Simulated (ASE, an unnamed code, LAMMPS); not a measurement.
# Localised basis functions on (10,0) carbon nanotube bundle (120 atoms), part 2 of 2

Wanted: errors and times of a linear-scaling basis for (10,0) carbon nanotube bundle (120 atoms). A setting counts as converged where the r.m.s. difference of forces stays under 1 % of the r.m.s. force.

unnamed code; Kohn-Sham DFT, PBE+D4, PAW (set soft_2), plane waves.

So far. Step 3 (Plane-wave single point): Löwdin charges run from +0.04 to +0.04 e, about a mean that is the spilled charge alone. Within 0.4 eV of the Fermi level the largest share is C p (99 % of the projected weight).

## 4. Structure statistics

These statistics describe the geometry on which the runs were made.

Density 1.78 g/cm³, 11.22 Å³ an atom.

Pair distribution function in bins of 0.2 Å:

```
r (Å)  total
 1.30   0.24
 1.50   6.35
 1.70   0.00
 1.90   0.00
 2.10   0.00
 2.30   0.00
 2.50   4.55
 2.70   1.74
 2.90   0.00
 3.10   0.00
 3.30   0.04
 3.50   0.22
 3.70   2.41
 3.90   0.12
 4.10   2.05
 4.30   0.51
 4.50   0.44
 4.70   0.86
 4.90   2.07
 5.10   0.76
 5.30   0.73
 5.50   0.94
 5.70   0.59
 5.90   1.30
 6.10   0.85
 6.30   1.58
 6.50   1.08
 6.70   0.68
```

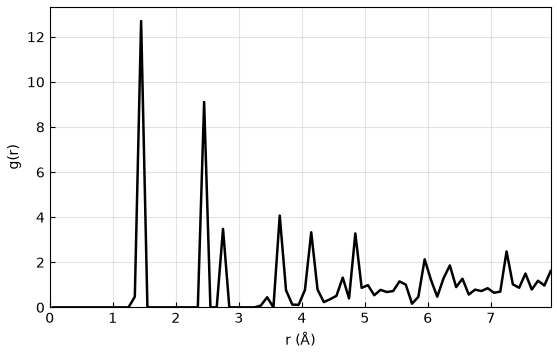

Pair distribution functions.

Bonds by pair of elements; cutoffs follow the first minimum of g(r), held within bounds set by covalent radii, and pairs that aren't listed don't count as bonded:

```
pair A-B  cutoff (Å)  bonds  mean length (Å)  spread (Å)  shortest (Å)  B about A  A about B
     C-C        1.82    180             1.40       0.002           1.4          3          3
```

How many atoms have how many bonded neighbours:

```
element  mean    3
      C     3  120
```

Bond angles (no mean is given where the spread exceeds 20°):

```
angle  count  mean (°)  spread (°)
C-C-C    360       119         0.4
```

Rings of the network by King's shortest-path rule, up to 12 atoms, one path for each pair of neighbours; H, halogens, alkali and alkaline-earth atoms are left out, and the last column divides by all other atoms, bonded or not:

```
ring size (atoms)  rings  per network atom
                6     60               0.5
```

The first maximum of g(r) stands at about 1.42 Å. Counting bonds as in the table, all C atoms have 3 bonded neighbours. The C-C-C angle averages 119° with a spread of 0.4°. All rings counted have 6 atoms.

The surroundings of C7, which bears the longest force, nearest first, numbered as they follow in the input and with coordinates relative to it.

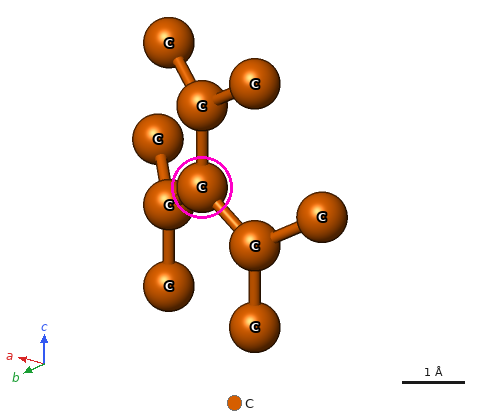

The atoms of the table, within 2.4 Å (arrows a, b, c point along x, y, z); some may hide others; the central atom is ringed.

```
atom      x      y      z  distance (Å)  bonds  Löwdin charge (e)      Fx     Fy  Fz (eV/Å)
  C7   0.00   0.00   0.00          0.00      3               0.04   0.061  0.182     -0.100
 C10   0.00   0.00   1.40          1.40      3               0.04   0.061  0.182      0.100
  C4   1.09  -0.56  -0.69          1.41      3               0.04   0.116  0.147      0.107
  C8  -1.21   0.20  -0.69          1.41      3               0.04   0.000  0.188      0.089
 C11  -2.42   0.00   0.00          2.42      3               0.04  -0.061  0.182     -0.100
  C3   1.95  -1.43   0.00          2.42      3               0.04   0.144  0.109     -0.099
 C89   1.09  -0.56  -2.09          2.42      3               0.04   0.116  0.147     -0.107
  C9   1.09  -0.56   2.09          2.42      3               0.04   0.116  0.147     -0.107
 C13  -1.21   0.20   2.09          2.42      3               0.04   0.000  0.188     -0.089
 C93  -1.21   0.20  -2.09          2.42      3               0.04   0.000  0.188     -0.089
```

The column of bonds counts only the pairs C-C within 1.82 Å; other neighbours, such as metal atoms beside each other in a compound, aren't counted, and periodic images can show an atom twice.

## 5. Support functions medium

With localised support functions most steps grow linearly with size, though the diagonalisation grows faster unless the density matrix is cut; this run measures error and cost at this size. The level medium gives here a grid of 54×54×60 points and a radius of 3.46 Å.

This step: Kohn-Sham DFT, PBE+D4, PAW (set soft_2), localised support functions (medium) (unnamed code).

Contents of input.yaml:

```yaml
crystal:
  lattice:
    - [11.13042, 0.0, 0.0]
    - [-5.56521, 9.63923, 0.0]
    - [0.0, 0.0, 12.54398]
  atoms:
    [... the 120 atom lines of step 3 ...]
kpoints:
  mp_grid: { grid: [2, 2, 1] }
hamiltonian:
  xc: pbe
  dispersion: d4
scf:
  occupations: { method: gaussian, width: 0.025 }
  eigensolver: { kind: { support_functions: { accuracy: medium } } }
  max_iter: 150
output:
  forces: true
  eigenvalues: true
```

The run is started by

```sh
dft run input.yaml --threads 8 --pin off --max-ram 15872MiB --backend cpu --events-out ev --progress --plain --runs-dir out
```

Numbers of over 12 decimals in the logs are rounded to 6 here.

What it wrote:

```text
Warning: scf.eigensolver.kind.support_functions: disabling space-group detection — the functions' gradient is summed over unrotated k-points, so no spatial operation reduces the k-mesh or symmetrises the density; time reversal is kept, so that k and −k are solved as one point where they differ and the mesh holds both, and exact exchange and, on two spinor components, a DFT+U term hold to it where the run has them: [...]
settings of this run that can trade accuracy for cost: scf.eigensolver.kind.support_functions [...]
[...]
Crystal: 120 atoms, lattice volume = 1345.827 Å³
Basis set: ecut = 420 eV, 26267 PW (Γ), exchange–correlation on 150×150×180 points (8 copies of the dense FFT grid, shifted against one another)
Bands: 288, of which v1, the nominal top of the filled ones, is band 240 counted from 1 (239 counted from 0)
Symmetry: 1 space group operations
k-points: 4
[...]
Eigensolver: Support functions (medium, 54×54×60 points, laid for a spacing of at most 0.228497 Å, radius 3.462694 Å, 21 sites without an atom, 1 species' potentials softened for the grid, 1 wholly corrected for its errors in the mean over positions, 1 with the egg-box correction, energy correction by stochastic trace)
[...]
SCF iter   1: F=—  HF=-30140.708761 eV  |F-HF|=—  |Δ(HF+E_count)|=         —  Δρ=9.74e-2  dr2=1.26e2  ethr=1.00e-1
[...]
SCF iter  11: F=—  HF=-30110.529426 eV  |F-HF|=—  |Δ(HF+E_count)|=   1.24e-3  Δρ=2.73e-5  dr2=1.44e-5  ethr=1.91e-8  κ⁻¹=1.2e-5(r=7)
SCF iter  12: F=-30110.530840 eV  HF=-30110.530718 eV  |F-HF|=1.22e-4  |Δ(HF+E_count)|=   1.29e-3  Δρ=1.17e-5  dr2=2.00e-6  ethr=2.99e-9
SCF 1 converged in 12 iterations: F = -30110.543226 eV  dr2 = 2.00e-6
[...]
SCF converged after 12 iterations
Stability not checked: this state was not tested for a lower state beside it, because the mixer in use, unlike msr1, does not test its closes by its own steps (another_mixer; see scf.mixing.algorithm and scf.lower_state_search)
Free energy (F): -30110.543226 eV
[...]
Internal energy: -30110.543226 eV  (E = F + TS)
E sigma→0 (E₀):  -30110.543226 eV
Fermi energy:    4.802655 eV
[...]
Σ components = -30110.543226   (vs F -30110.543226, Δ=0.00e0)
--- Forces (eV/Å), atoms counted from 1 ---
  atom   1  C      0.18120248    -0.00053648    -0.11534455
  atom   2  C      0.16956902     0.05157575     0.09763771
  atom   3  C      0.14371263     0.10796218    -0.09813769
  atom   4  C      0.11339963     0.14712172     0.10712453
[...]
atom 120  C      0.18152488    -0.00006307     0.11143971
  max |Σ_I F_I| component: 2.63e-2 eV/Å
--- Band table (eV) ---
[...]
```

It took 2.1 min on 8 threads of Arm Neoverse N1, shared host; peak memory 3.5 GiB; 16 min of CPU time.

The program notes that the band table was not solved further than the SCF left it and it switched symmetry off.

Keys that differ from the reference: support_functions.accuracy = "medium" and scf.max_iter = 150.

Forces differ from the reference by 1.6 meV/Å r.m.s., 1.3 % of their size, over a tolerance of 1 %; the energy by -3.8 meV/atom. It took 2.1 min and 12 cycles; the reference's time can't be set against it, since the two runs asked for unlike analyses.

## 6. What each setting buys

Each row is set against the plane-wave reference (Kohn-Sham DFT, PBE+D4, PAW (set soft_2), plane waves; r.m.s. force component 0.122 eV/Å). Energies are set beside the reference only for runs with its functional, potentials and electron count. Times are for 8 threads of Arm Neoverse N1, shared host. The reference's time includes the DOS, the stress and grids, which some other runs skip.

```
                     run  Δ force, r.m.s. (meV/Å)  share of r.m.s. force (%)  Δ energy (meV/atom)  Δ gap (eV)  cycles     time  host memory (GiB)
               reference                        -                          -                    -           -       9     81 s                6.6
support functions medium                     1.57                       1.29                -3.76     -1.0e-4      12  2.1 min                3.5
```

## 7. Summary of results

```json
{"free energy per atom": "-250.9174 eV/atom", "density": "1.778 g/cm³", "pressure": "9.705 GPa", "r.m.s. force component": "0.1216 eV/Å", "gap (highest filled to lowest empty level)": "0.2257 eV", "wall time of the 2 DFT runs": "3.5 min"}
```

What this shows: Against plane waves at 420 eV, the forces differ by 1.6 meV/Å (1.3 %) with support functions medium. At 120 atoms the run with support functions medium takes roughly 1.6 times the time of plane waves (whose run also made extra analyses, so the like-for-like ratio is larger), in 12 SCF cycles against 9. Differences between support functions and plane waves include what basis error the plane-wave run still has.

The highest filled and lowest empty levels differ by 0.226 eV on the run's k-points; the mesh holds the band edges only if they fold onto it, so the gap at this level can be narrower or closed, while semilocal functionals tend to narrow gaps against experiment. Counting bonds as in the table, all C atoms have 3 bonded neighbours.

Caveats: The geometry was minimised with a classical potential and isn't relaxed at this level: its force components are 0.12 eV/Å r.m.s. The stress is far from hydrostatic: its diagonal is 4.4, 4.5, 20.2 GPa, compression counted positive. The pressure of 9.7 GPa says that the cell would expand at this level of theory.

[Logs are printed without paths, hosts, clocks, repeated set-up lines and the standing remarks that a program may print on its own settings, such as how far it seeks lower states.]

[Hosts, paths, dates, database ids (printed as entryN), source tags and the programs' standing remarks are cut or masked in the printed files.]
